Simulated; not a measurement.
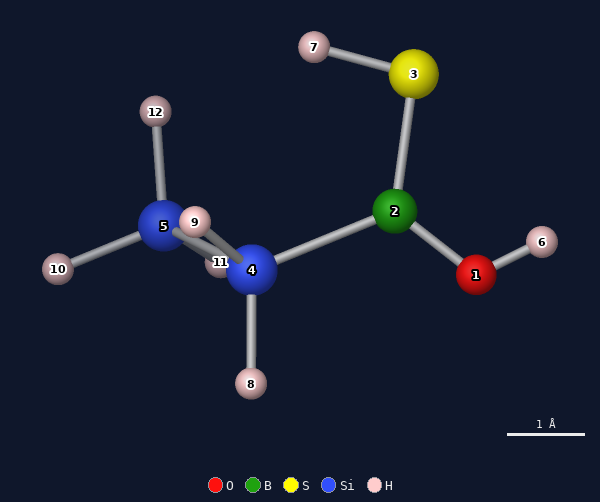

**Figure 1.** The starting structure (ball-and-stick view, seen at a tilt; atoms are numbered from 1 in the order of the input). Bond lengths as drawn: B–O 1.35 Å, B–S 1.82 Å, B–Si 2.03 Å, H–O 0.97 Å, H–S 1.35 Å, H–Si 1.50 Å and Si–Si 2.35 Å.

Run report: BSi2H7SO, molecular dynamics (part 1 of 2)

System: BSi2H7SO.
Method: RKS PBE0-D4/def2-SVP.

It belongs to a series of runs on one base structure; here: dynamics from the start. Figures and captions count atoms from 1; the log counts them from 0 in places.

### The input
```yaml
crystal:
  periodic: [false, false, false]
  atoms:
    - { symbol: O, position_ang: [-2.431113, 0.628946, -0.908599] }
    - { symbol: B, position_ang: [-1.10909, 0.812097, -0.688449] }
    - { symbol: S, position_ang: [-0.478126, 2.462281, -0.241869] }
    - { symbol: Si, position_ang: [0.149869, -0.773403, -0.800801] }
    - { symbol: Si, position_ang: [1.176513, -1.019729, 1.296339] }
    - { symbol: H, position_ang: [-2.975751, 1.42028, -0.816773] }
    - { symbol: H, position_ang: [0.823498, 2.120838, -0.134496] }
    - { symbol: H, position_ang: [-0.541434, -2.042548, -1.188971] }
    - { symbol: H, position_ang: [1.244515, -0.50232, -1.791341] }
    - { symbol: H, position_ang: [2.089777, -2.203014, 1.34496] }
    - { symbol: H, position_ang: [0.144507, -1.165651, 2.369661] }
    - { symbol: H, position_ang: [1.983737, 0.207123, 1.59434] }
basis:
  gaussian: { orbitals: def2-SVP }
hamiltonian:
  xc: pbe0
  dispersion: d4
md:
  timestep: 0.25
  n_steps: 150
  ensemble: nve
  temperature: 300.0
  initial_velocities: maxwell_boltzmann
  seed: 194924
scf:
  lower_state_search: "off"
```

Machine: 2 threads of Arm Neoverse N1, 16 GiB of memory available, shared host.

Run as:
```bash
dft run input.yaml --threads 2 --pin off --max-ram 3072MiB --backend cpu --events-out ev --progress --plain --runs-dir out
```

### What the program printed
```
Engine: dft, aarch64-unknown-linux-gnu
Functional definition: PBE0
  parameter a = 0.25
  parameter kappa = 0.804
  parameter beta = 0.06672455060314922
  exchange = (1 - a)*pbe_x(kappa = kappa, mu = beta*pi^2/3) + a*exact_x
  correlation = pbe_c(beta = beta)
these checks for a lower state are left out or cut short: stability, starts, cluster_reference, orbital_swaps, neighbouring_geometries, increment
1214 factors; integrals over basis functions are off by at most 3.3e-4 eV
mean field evaluation 1: about -29402.4036 eV, gradient 4.2e1 eV
mean field evaluation 2: about -29396.8930 eV, gradient 6.9e1 eV
mean field evaluation 4: about -29405.7573 eV, gradient 2.0e0 eV
mean field evaluation 8: about -29405.7957 eV, gradient 3.9e-2 eV
mean field evaluation 16: about -29405.7958 eV, gradient 6.9e-6 eV
mean field -29405.79575043 eV, -1080.6430618641 hartree, gradient 6.9e-6 eV, S^2 0.000000; 0 other end points of the search recorded, 0 dependent functions left out
the calculation of the forces begins
reference -29405.79577989 eV, -1080.6430629468 hartree; 32, 32 occupied and 85, 85 virtual orbitals, 1214 factors
md step     0: t =     0.00 fs  T =   300.0 K  F+E_penalty+E_count = -29406.06673104 eV  E_kin = 0.387780 eV  conserved = -29405.67895104 eV  (14 SCF iters)
these checks for a lower state are left out or cut short: stability, starts, cluster_reference, orbital_swaps, neighbouring_geometries, increment
1214 factors; integrals over basis functions are off by at most 3.3e-4 eV
mean field -29405.79349431 eV, -1080.6429789531 hartree, gradient 2.6e-6 eV, S^2 0.000000; 0 other end points of the search recorded, 0 dependent functions left out
the calculation of the forces begins
reference -29405.79352380 eV, -1080.6429800370 hartree; 32, 32 occupied and 85, 85 virtual orbitals, 1214 factors
md step     1: t =     0.25 fs  T =   298.3 K  F+E_penalty+E_count = -29406.06449352 eV  E_kin = 0.385560 eV  conserved = -29405.67893315 eV  (21 SCF iters)
[... from here on the SCF iterations and repeated set-up lines of each step are left out, up to the last step ...]
md step     2: t =     0.50 fs  T =   293.1 K  F+E_penalty+E_count = -29406.05770631 eV  E_kin = 0.378814 eV  conserved = -29405.67889255 eV  (21 SCF iters)
md step     3: t =     0.75 fs  T =   284.8 K  F+E_penalty+E_count = -29406.04699946 eV  E_kin = 0.368165 eV  conserved = -29405.67883481 eV  (14 SCF iters)
md step     4: t =     1.00 fs  T =   274.3 K  F+E_penalty+E_count = -29406.03328433 eV  E_kin = 0.354518 eV  conserved = -29405.67876631 eV  (14 SCF iters)
md step     5: t =     1.25 fs  T =   262.2 K  F+E_penalty+E_count = -29406.01765258 eV  E_kin = 0.338960 eV  conserved = -29405.67869268 eV  (14 SCF iters)
md step     6: t =     1.50 fs  T =   249.6 K  F+E_penalty+E_count = -29406.00127624 eV  E_kin = 0.322656 eV  conserved = -29405.67862022 eV  (14 SCF iters)
md step     7: t =     1.75 fs  T =   237.3 K  F+E_penalty+E_count = -29405.98531032 eV  E_kin = 0.306756 eV  conserved = -29405.67855454 eV  (13 SCF iters)
md step     8: t =     2.00 fs  T =   226.1 K  F+E_penalty+E_count = -29405.97080484 eV  E_kin = 0.292305 eV  conserved = -29405.67850022 eV  (13 SCF iters)
md step     9: t =     2.25 fs  T =   216.7 K  F+E_penalty+E_count = -29405.95862876 eV  E_kin = 0.280168 eV  conserved = -29405.67846118 eV  (14 SCF iters)
md step    10: t =     2.50 fs  T =   209.6 K  F+E_penalty+E_count = -29405.94940683 eV  E_kin = 0.270967 eV  conserved = -29405.67844031 eV  (13 SCF iters)
md step    11: t =     2.75 fs  T =   205.0 K  F+E_penalty+E_count = -29405.94347307 eV  E_kin = 0.265034 eV  conserved = -29405.67843932 eV  (13 SCF iters)
md step    12: t =     3.00 fs  T =   203.0 K  F+E_penalty+E_count = -29405.94084461 eV  E_kin = 0.262386 eV  conserved = -29405.67845845 eV  (13 SCF iters)
md step    13: t =     3.25 fs  T =   203.3 K  F+E_penalty+E_count = -29405.94121971 eV  E_kin = 0.262723 eV  conserved = -29405.67849663 eV  (14 SCF iters)
md step    14: t =     3.50 fs  T =   205.4 K  F+E_penalty+E_count = -29405.94400126 eV  E_kin = 0.265451 eV  conserved = -29405.67854988 eV  (14 SCF iters)
md step    15: t =     3.75 fs  T =   208.7 K  F+E_penalty+E_count = -29405.94835290 eV  E_kin = 0.269739 eV  conserved = -29405.67861346 eV  (14 SCF iters)
md step    16: t =     4.00 fs  T =   212.4 K  F+E_penalty+E_count = -29405.95328004 eV  E_kin = 0.274599 eV  conserved = -29405.67868068 eV  (14 SCF iters)
md step    17: t =     4.25 fs  T =   215.8 K  F+E_penalty+E_count = -29405.95773763 eV  E_kin = 0.278994 eV  conserved = -29405.67874368 eV  (14 SCF iters)
md step    18: t =     4.50 fs  T =   218.1 K  F+E_penalty+E_count = -29405.96075454 eV  E_kin = 0.281960 eV  conserved = -29405.67879422 eV  (14 SCF iters)
md step    19: t =     4.75 fs  T =   218.7 K  F+E_penalty+E_count = -29405.96156215 eV  E_kin = 0.282737 eV  conserved = -29405.67882481 eV  (14 SCF iters)
md step    20: t =     5.00 fs  T =   217.3 K  F+E_penalty+E_count = -29405.95970984 eV  E_kin = 0.280879 eV  conserved = -29405.67883034 eV  (14 SCF iters)
md step    21: t =     5.25 fs  T =   213.8 K  F+E_penalty+E_count = -29405.95514420 eV  E_kin = 0.276336 eV  conserved = -29405.67880854 eV  (14 SCF iters)
md step    22: t =     5.50 fs  T =   208.5 K  F+E_penalty+E_count = -29405.94823416 eV  E_kin = 0.269472 eV  conserved = -29405.67876255 eV  (14 SCF iters)
md step    23: t =     5.75 fs  T =   201.9 K  F+E_penalty+E_count = -29405.93972074 eV  E_kin = 0.261021 eV  conserved = -29405.67869999 eV  (14 SCF iters)
md step    24: t =     6.00 fs  T =   194.9 K  F+E_penalty+E_count = -29405.93059330 eV  E_kin = 0.251960 eV  conserved = -29405.67863301 eV  (14 SCF iters)
md step    25: t =     6.25 fs  T =   188.2 K  F+E_penalty+E_count = -29405.92190381 eV  E_kin = 0.243329 eV  conserved = -29405.67857498 eV  (14 SCF iters)
md step    26: t =     6.50 fs  T =   182.6 K  F+E_penalty+E_count = -29405.91455845 eV  E_kin = 0.236020 eV  conserved = -29405.67853798 eV  (13 SCF iters)
md step    27: t =     6.75 fs  T =   178.4 K  F+E_penalty+E_count = -29405.90913197 eV  E_kin = 0.230603 eV  conserved = -29405.67852911 eV  (13 SCF iters)
md step    28: t =     7.00 fs  T =   175.8 K  F+E_penalty+E_count = -29405.90575492 eV  E_kin = 0.227205 eV  conserved = -29405.67854968 eV  (14 SCF iters)
md step    29: t =     7.25 fs  T =   174.5 K  F+E_penalty+E_count = -29405.90409856 eV  E_kin = 0.225506 eV  conserved = -29405.67859304 eV  (14 SCF iters)
md step    30: t =     7.50 fs  T =   173.9 K  F+E_penalty+E_count = -29405.90346687 eV  E_kin = 0.224818 eV  conserved = -29405.67864896 eV  (14 SCF iters)
md step    31: t =     7.75 fs  T =   173.5 K  F+E_penalty+E_count = -29405.90295993 eV  E_kin = 0.224254 eV  conserved = -29405.67870548 eV  (14 SCF iters)
md step    32: t =     8.00 fs  T =   172.5 K  F+E_penalty+E_count = -29405.90166712 eV  E_kin = 0.222916 eV  conserved = -29405.67875075 eV  (13 SCF iters)
md step    33: t =     8.25 fs  T =   170.3 K  F+E_penalty+E_count = -29405.89884644 eV  E_kin = 0.220069 eV  conserved = -29405.67877739 eV  (14 SCF iters)
md step    34: t =     8.50 fs  T =   166.5 K  F+E_penalty+E_count = -29405.89404725 eV  E_kin = 0.215266 eV  conserved = -29405.67878115 eV  (14 SCF iters)
md step    35: t =     8.75 fs  T =   161.2 K  F+E_penalty+E_count = -29405.88717002 eV  E_kin = 0.208407 eV  conserved = -29405.67876327 eV  (14 SCF iters)
md step    36: t =     9.00 fs  T =   154.5 K  F+E_penalty+E_count = -29405.87845636 eV  E_kin = 0.199729 eV  conserved = -29405.67872765 eV  (14 SCF iters)
md step    37: t =     9.25 fs  T =   146.8 K  F+E_penalty+E_count = -29405.86843137 eV  E_kin = 0.189751 eV  conserved = -29405.67868031 eV  (14 SCF iters)
md step    38: t =     9.50 fs  T =   138.6 K  F+E_penalty+E_count = -29405.85781424 eV  E_kin = 0.179187 eV  conserved = -29405.67862748 eV  (13 SCF iters)
md step    39: t =     9.75 fs  T =   130.6 K  F+E_penalty+E_count = -29405.84741896 eV  E_kin = 0.168844 eV  conserved = -29405.67857541 eV  (14 SCF iters)
md step    40: t =    10.00 fs  T =   123.4 K  F+E_penalty+E_count = -29405.83805683 eV  E_kin = 0.159528 eV  conserved = -29405.67852927 eV  (13 SCF iters)
md step    41: t =    10.25 fs  T =   117.6 K  F+E_penalty+E_count = -29405.83045230 eV  E_kin = 0.151959 eV  conserved = -29405.67849308 eV  (14 SCF iters)
md step    42: t =    10.50 fs  T =   113.5 K  F+E_penalty+E_count = -29405.82517593 eV  E_kin = 0.146706 eV  conserved = -29405.67846988 eV  (13 SCF iters)
md step    43: t =    10.75 fs  T =   111.5 K  F+E_penalty+E_count = -29405.82259563 eV  E_kin = 0.144134 eV  conserved = -29405.67846153 eV  (15 SCF iters)
md step    44: t =    11.00 fs  T =   111.7 K  F+E_penalty+E_count = -29405.82284603 eV  E_kin = 0.144378 eV  conserved = -29405.67846822 eV  (15 SCF iters)
md step    45: t =    11.25 fs  T =   114.0 K  F+E_penalty+E_count = -29405.82581800 eV  E_kin = 0.147327 eV  conserved = -29405.67849059 eV  (14 SCF iters)
md step    46: t =    11.50 fs  T =   118.1 K  F+E_penalty+E_count = -29405.83116029 eV  E_kin = 0.152633 eV  conserved = -29405.67852693 eV  (15 SCF iters)
md step    47: t =    11.75 fs  T =   123.6 K  F+E_penalty+E_count = -29405.83830225 eV  E_kin = 0.159727 eV  conserved = -29405.67857483 eV  (15 SCF iters)
md step    48: t =    12.00 fs  T =   129.9 K  F+E_penalty+E_count = -29405.84649209 eV  E_kin = 0.167861 eV  conserved = -29405.67863124 eV  (15 SCF iters)
md step    49: t =    12.25 fs  T =   136.3 K  F+E_penalty+E_count = -29405.85485118 eV  E_kin = 0.176160 eV  conserved = -29405.67869135 eV  (14 SCF iters)
md step    50: t =    12.50 fs  T =   142.1 K  F+E_penalty+E_count = -29405.86244803 eV  E_kin = 0.183698 eV  conserved = -29405.67874979 eV  (14 SCF iters)
md step    51: t =    12.75 fs  T =   146.7 K  F+E_penalty+E_count = -29405.86838643 eV  E_kin = 0.189586 eV  conserved = -29405.67880043 eV  (14 SCF iters)
md step    52: t =    13.00 fs  T =   149.4 K  F+E_penalty+E_count = -29405.87190489 eV  E_kin = 0.193069 eV  conserved = -29405.67883636 eV  (14 SCF iters)
md step    53: t =    13.25 fs  T =   149.8 K  F+E_penalty+E_count = -29405.87248101 eV  E_kin = 0.193629 eV  conserved = -29405.67885169 eV  (14 SCF iters)
md step    54: t =    13.50 fs  T =   147.8 K  F+E_penalty+E_count = -29405.86992411 eV  E_kin = 0.191082 eV  conserved = -29405.67884179 eV  (14 SCF iters)
md step    55: t =    13.75 fs  T =   143.6 K  F+E_penalty+E_count = -29405.86444229 eV  E_kin = 0.185637 eV  conserved = -29405.67880522 eV  (14 SCF iters)
md step    56: t =    14.00 fs  T =   137.6 K  F+E_penalty+E_count = -29405.85666104 eV  E_kin = 0.177917 eV  conserved = -29405.67874392 eV  (14 SCF iters)
md step    57: t =    14.25 fs  T =   130.7 K  F+E_penalty+E_count = -29405.84758079 eV  E_kin = 0.168915 eV  conserved = -29405.67866608 eV  (14 SCF iters)
md step    58: t =    14.50 fs  T =   123.7 K  F+E_penalty+E_count = -29405.83845699 eV  E_kin = 0.159874 eV  conserved = -29405.67858274 eV  (14 SCF iters)
md step    59: t =    14.75 fs  T =   117.7 K  F+E_penalty+E_count = -29405.83062006 eV  E_kin = 0.152112 eV  conserved = -29405.67850798 eV  (13 SCF iters)
md step    60: t =    15.00 fs  T =   113.6 K  F+E_penalty+E_count = -29405.82525543 eV  E_kin = 0.146800 eV  conserved = -29405.67845560 eV  (14 SCF iters)
md step    61: t =    15.25 fs  T =   112.0 K  F+E_penalty+E_count = -29405.82318998 eV  E_kin = 0.144754 eV  conserved = -29405.67843585 eV  (14 SCF iters)
md step    62: t =    15.50 fs  T =   113.2 K  F+E_penalty+E_count = -29405.82473419 eV  E_kin = 0.146281 eV  conserved = -29405.67845273 eV  (14 SCF iters)
md step    63: t =    15.75 fs  T =   116.9 K  F+E_penalty+E_count = -29405.82962083 eV  E_kin = 0.151117 eV  conserved = -29405.67850344 eV  (14 SCF iters)
md step    64: t =    16.00 fs  T =   122.6 K  F+E_penalty+E_count = -29405.83705361 eV  E_kin = 0.158476 eV  conserved = -29405.67857731 eV  (13 SCF iters)
md step    65: t =    16.25 fs  T =   129.4 K  F+E_penalty+E_count = -29405.84585961 eV  E_kin = 0.167198 eV  conserved = -29405.67866121 eV  (13 SCF iters)
md step    66: t =    16.50 fs  T =   136.1 K  F+E_penalty+E_count = -29405.85469790 eV  E_kin = 0.175956 eV  conserved = -29405.67874149 eV  (14 SCF iters)
md step    67: t =    16.75 fs  T =   141.9 K  F+E_penalty+E_count = -29405.86227902 eV  E_kin = 0.183474 eV  conserved = -29405.67880532 eV  (14 SCF iters)
md step    68: t =    17.00 fs  T =   146.0 K  F+E_penalty+E_count = -29405.86755481 eV  E_kin = 0.188709 eV  conserved = -29405.67884550 eV  (14 SCF iters)
md step    69: t =    17.25 fs  T =   147.7 K  F+E_penalty+E_count = -29405.86984025 eV  E_kin = 0.190981 eV  conserved = -29405.67885912 eV  (14 SCF iters)
md step    70: t =    17.50 fs  T =   147.0 K  F+E_penalty+E_count = -29405.86886524 eV  E_kin = 0.190018 eV  conserved = -29405.67884744 eV  (14 SCF iters)
md step    71: t =    17.75 fs  T =   143.9 K  F+E_penalty+E_count = -29405.86476075 eV  E_kin = 0.185946 eV  conserved = -29405.67881482 eV  (14 SCF iters)
md step    72: t =    18.00 fs  T =   138.7 K  F+E_penalty+E_count = -29405.85799579 eV  E_kin = 0.179229 eV  conserved = -29405.67876649 eV  (14 SCF iters)
md step    73: t =    18.25 fs  T =   132.0 K  F+E_penalty+E_count = -29405.84928942 eV  E_kin = 0.170580 eV  conserved = -29405.67870989 eV  (14 SCF iters)
md step    74: t =    18.50 fs  T =   124.4 K  F+E_penalty+E_count = -29405.83950720 eV  E_kin = 0.160856 eV  conserved = -29405.67865120 eV  (14 SCF iters)
md step    75: t =    18.75 fs  T =   116.8 K  F+E_penalty+E_count = -29405.82956311 eV  E_kin = 0.150968 eV  conserved = -29405.67859484 eV  (14 SCF iters)
md step    76: t =    19.00 fs  T =   109.7 K  F+E_penalty+E_count = -29405.82033511 eV  E_kin = 0.141789 eV  conserved = -29405.67854587 eV  (14 SCF iters)
md step    77: t =    19.25 fs  T =   103.7 K  F+E_penalty+E_count = -29405.81259142 eV  E_kin = 0.134083 eV  conserved = -29405.67850795 eV  (14 SCF iters)
md step    78: t =    19.50 fs  T =    99.4 K  F+E_penalty+E_count = -29405.80693441 eV  E_kin = 0.128452 eV  conserved = -29405.67848253 eV  (14 SCF iters)
md step    79: t =    19.75 fs  T =    96.9 K  F+E_penalty+E_count = -29405.80376422 eV  E_kin = 0.125293 eV  conserved = -29405.67847146 eV  (14 SCF iters)
md step    80: t =    20.00 fs  T =    96.5 K  F+E_penalty+E_count = -29405.80325375 eV  E_kin = 0.124778 eV  conserved = -29405.67847547 eV  (14 SCF iters)
md step    81: t =    20.25 fs  T =    98.1 K  F+E_penalty+E_count = -29405.80533976 eV  E_kin = 0.126846 eV  conserved = -29405.67849372 eV  (14 SCF iters)
md step    82: t =    20.50 fs  T =   101.5 K  F+E_penalty+E_count = -29405.80973098 eV  E_kin = 0.131206 eV  conserved = -29405.67852515 eV  (13 SCF iters)
md step    83: t =    20.75 fs  T =   106.3 K  F+E_penalty+E_count = -29405.81592944 eV  E_kin = 0.137362 eV  conserved = -29405.67856753 eV  (13 SCF iters)
md step    84: t =    21.00 fs  T =   111.9 K  F+E_penalty+E_count = -29405.82326955 eV  E_kin = 0.144652 eV  conserved = -29405.67861716 eV  (14 SCF iters)
md step    85: t =    21.25 fs  T =   117.8 K  F+E_penalty+E_count = -29405.83097497 eV  E_kin = 0.152306 eV  conserved = -29405.67866919 eV  (14 SCF iters)
md step    86: t =    21.50 fs  T =   123.4 K  F+E_penalty+E_count = -29405.83823382 eV  E_kin = 0.159515 eV  conserved = -29405.67871901 eV  (14 SCF iters)
md step    87: t =    21.75 fs  T =   128.1 K  F+E_penalty+E_count = -29405.84428405 eV  E_kin = 0.165524 eV  conserved = -29405.67876012 eV  (14 SCF iters)
md step    88: t =    22.00 fs  T =   131.3 K  F+E_penalty+E_count = -29405.84851023 eV  E_kin = 0.169724 eV  conserved = -29405.67878666 eV  (14 SCF iters)
md step    89: t =    22.25 fs  T =   132.9 K  F+E_penalty+E_count = -29405.85053300 eV  E_kin = 0.171740 eV  conserved = -29405.67879346 eV  (14 SCF iters)
md step    90: t =    22.50 fs  T =   132.7 K  F+E_penalty+E_count = -29405.85028011 eV  E_kin = 0.171501 eV  conserved = -29405.67877891 eV  (14 SCF iters)
md step    91: t =    22.75 fs  T =   131.0 K  F+E_penalty+E_count = -29405.84801487 eV  E_kin = 0.169270 eV  conserved = -29405.67874489 eV  (14 SCF iters)
md step    92: t =    23.00 fs  T =   128.1 K  F+E_penalty+E_count = -29405.84430886 eV  E_kin = 0.165612 eV  conserved = -29405.67869644 eV  (14 SCF iters)
md step    93: t =    23.25 fs  T =   124.8 K  F+E_penalty+E_count = -29405.83995322 eV  E_kin = 0.161310 eV  conserved = -29405.67864285 eV  (14 SCF iters)
md step    94: t =    23.50 fs  T =   121.6 K  F+E_penalty+E_count = -29405.83581200 eV  E_kin = 0.157217 eV  conserved = -29405.67859545 eV  (15 SCF iters)
md step    95: t =    23.75 fs  T =   119.2 K  F+E_penalty+E_count = -29405.83264625 eV  E_kin = 0.154081 eV  conserved = -29405.67856554 eV  (15 SCF iters)
md step    96: t =    24.00 fs  T =   117.9 K  F+E_penalty+E_count = -29405.83094535 eV  E_kin = 0.152386 eV  conserved = -29405.67855951 eV  (14 SCF iters)
md step    97: t =    24.25 fs  T =   117.8 K  F+E_penalty+E_count = -29405.83081697 eV  E_kin = 0.152237 eV  conserved = -29405.67857960 eV  (15 SCF iters)
md step    98: t =    24.50 fs  T =   118.6 K  F+E_penalty+E_count = -29405.83195831 eV  E_kin = 0.153337 eV  conserved = -29405.67862122 eV  (15 SCF iters)
md step    99: t =    24.75 fs  T =   120.0 K  F+E_penalty+E_count = -29405.83372641 eV  E_kin = 0.155052 eV  conserved = -29405.67867488 eV  (13 SCF iters)
md step   100: t =    25.00 fs  T =   121.1 K  F+E_penalty+E_count = -29405.83528533 eV  E_kin = 0.156557 eV  conserved = -29405.67872856 eV  (14 SCF iters)
md step   101: t =    25.25 fs  T =   121.5 K  F+E_penalty+E_count = -29405.83579263 eV  E_kin = 0.157022 eV  conserved = -29405.67877041 eV  (14 SCF iters)
md step   102: t =    25.50 fs  T =   120.5 K  F+E_penalty+E_count = -29405.83457991 eV  E_kin = 0.155788 eV  conserved = -29405.67879198 eV  (14 SCF iters)
md step   103: t =    25.75 fs  T =   118.0 K  F+E_penalty+E_count = -29405.83128665 eV  E_kin = 0.152497 eV  conserved = -29405.67878947 eV  (14 SCF iters)
md step   104: t =    26.00 fs  T =   113.8 K  F+E_penalty+E_count = -29405.82592547 eV  E_kin = 0.147162 eV  conserved = -29405.67876330 eV  (14 SCF iters)
md step   105: t =    26.25 fs  T =   108.4 K  F+E_penalty+E_count = -29405.81887726 eV  E_kin = 0.140159 eV  conserved = -29405.67871813 eV  (14 SCF iters)
md step   106: t =    26.50 fs  T =   102.2 K  F+E_penalty+E_count = -29405.81082509 eV  E_kin = 0.132164 eV  conserved = -29405.67866073 eV  (14 SCF iters)
md step   107: t =    26.75 fs  T =    96.0 K  F+E_penalty+E_count = -29405.80264964 eV  E_kin = 0.124051 eV  conserved = -29405.67859899 eV  (14 SCF iters)
md step   108: t =    27.00 fs  T =    90.3 K  F+E_penalty+E_count = -29405.79530693 eV  E_kin = 0.116766 eV  conserved = -29405.67854054 eV  (14 SCF iters)
md step   109: t =    27.25 fs  T =    86.0 K  F+E_penalty+E_count = -29405.78970835 eV  E_kin = 0.111217 eV  conserved = -29405.67849184 eV  (13 SCF iters)
md step   110: t =    27.50 fs  T =    83.7 K  F+E_penalty+E_count = -29405.78661702 eV  E_kin = 0.108160 eV  conserved = -29405.67845711 eV  (14 SCF iters)
```

Run time: the PBE0-D4/def2-SVP dynamics run behind this (12 atoms in its input) needed 9.9 min (wall time) on 2 threads of Arm Neoverse N1. The machine was shared with other jobs. The program was a development build.
